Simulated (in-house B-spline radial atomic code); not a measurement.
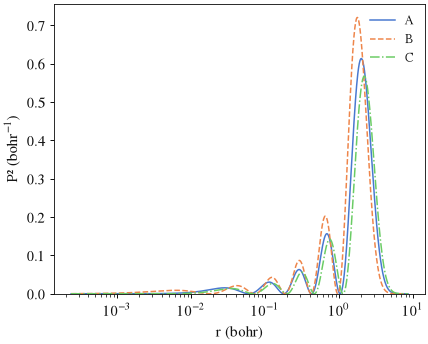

The polonium ion Po³⁺; electrons: [Xe] 4f14 5d10 6s2 6p1 (open shells shared over both j by 2j + 1). Method: Dirac-Hartree-Fock, average of configuration, Fermi nucleus, basis-set limit; computed with an in-house B-spline radial code.

The plot shows the radial probability densities P² (large components) of 6p1/2, 6p3/2 and 6s.

### Which curve belongs to which orbital?

A is 6p1/2; B is 6s; C is 6p3/2. 6s: outer maximum at 1.77 bohr, ⟨r⟩ = 1.97 bohr, 5 nodes, eigenvalue −47.4 eV; 6p1/2: outer maximum at 2.00 bohr, ⟨r⟩ = 2.25 bohr, 4 nodes, eigenvalue −36.9 eV; 6p3/2: outer maximum at 2.20 bohr, ⟨r⟩ = 2.45 bohr, 4 nodes, eigenvalue −33.4 eV.

A run of the calculation behind this took 1.9 s on one thread (processor not recorded).
